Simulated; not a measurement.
# The potential step between two gates: 1T-SnS2 bilayer, AA

Two oppositely charged gates put a neutral stack in a displacement field D. The voltage between them is D/ε₀ times an electrical distance, shorter than the real one because the stack screens.

Set-up. Plane waves with PAW datasets (the program's set soft_2), PBE-D3(BJ); isolated slab, charged sheets 4.5 Å from the outer atoms behind model barriers, atoms held. Voltages count from the uncharged case.

```
  run  D/ε₀ (V/nm)  step in an electron's potential, upper less lower gate (eV)
run 1       −3.619                                                       −2.936
run 2       −1.810                                                       −1.469
run 3        0.000                                                        0.000
run 4        1.810                                                        1.469
run 5        3.619                                                        2.936
run 6        5.428                                                            ?
```

Q: Estimate the withheld value from the rows shown.

A least-squares line through the 5 rows shown has slope 0.8113 and intercept 0.0000; no row lies more than 0.001 eV off it. The size of the slope, 0.811 nm, is the electrical distance; the sheets are 1.778 nm apart, and screening reaches beyond the outer atoms. At 5.428 it gives 0.8113 × 5.428 + 0.0000 = 4.404 eV, beyond the rows fitted. Rounding and scatter of the rows alone allow about ±0.001 eV there.

The run itself gives 4.399 eV: a miss of −0.005 eV, or 0.1 % of the value. Screening stays linear to within 1 % over this range.

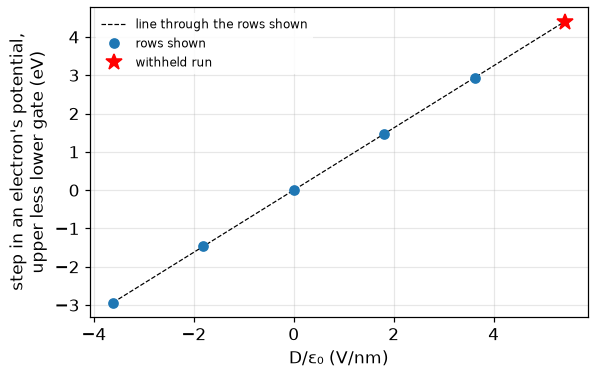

The fit and the withheld run.

**Limits.** The gates are model sheets, not atoms.

Measured cost of this study's runs, whether or not they are used above (PBE-D3(BJ), SnS2, 6 atoms, cutoff 420 eV), all on 4 threads of Arm Neoverse N1, shared host:

| run | k-mesh | runs | wall time |
| --- | --- | --- | --- |
| cell relaxation | 12×12×1 | 1 | 2.7 min |
| SCF, bands and DOS | 24×24×1 | 3 | 96 s to 2 min each |
| SCF and bands | 24×24×1 | 3 | 1.8 min each |

[Logs are printed without paths, hosts, clocks, repeated set-up lines and the standing remarks that a program may print on its own settings, such as how far it seeks lower states.]
